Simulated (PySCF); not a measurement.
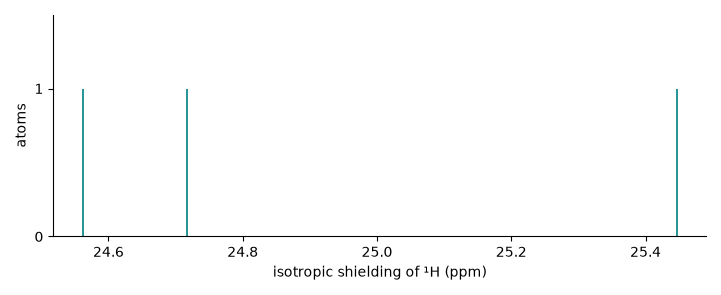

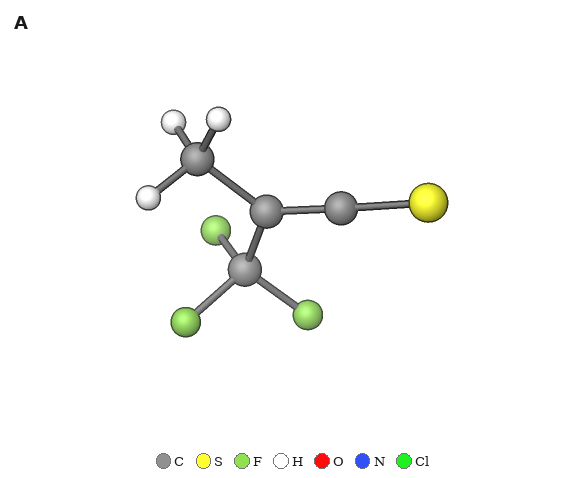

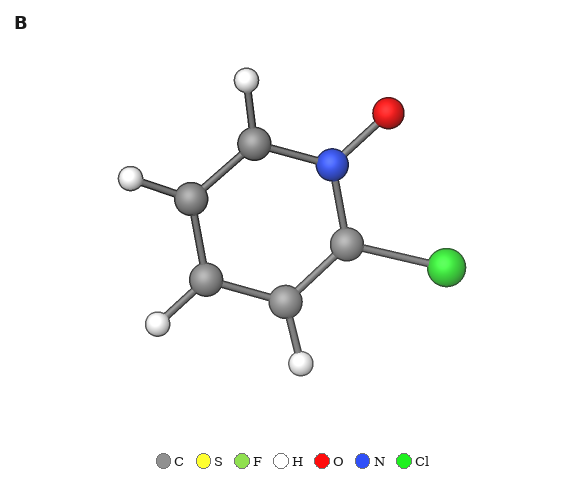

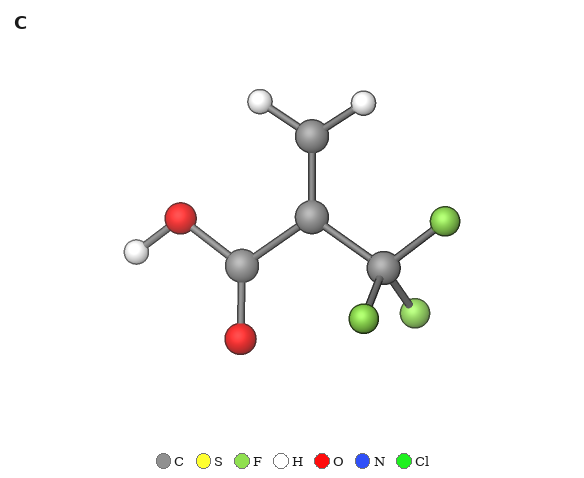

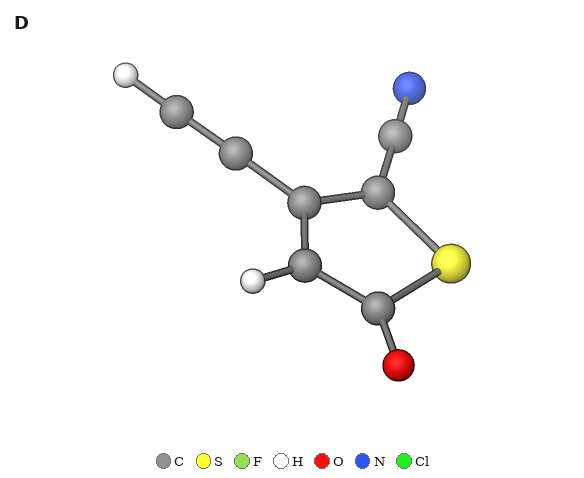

The sticks are computed shieldings of one of the molecules, for one fixed geometry (GFN2-xTB) with near-equal lines merged to their mean. Low shielding means a high chemical shift. Method: GIAO PBE0/pcSseg-1 NMR shielding, non-relativistic, gas phase (PySCF 2.14.0).

Question: Match the spectrum to a structure.

Answer: C, `C=C(C(=O)O)C(F)(F)F`. Its 3 H atoms give lines at 24.56, 24.72, 25.45 ppm.

Time and hardware: 4 timed runs behind this (PBE0/pcSseg-1 NMR shielding; inputs of 11 to 12 atoms) took 11 to 28 s of wall time each, on one thread of AMD EPYC 9R45 or Intel Xeon Platinum 8488C. The hosts were shared with other jobs, which can slow a run.
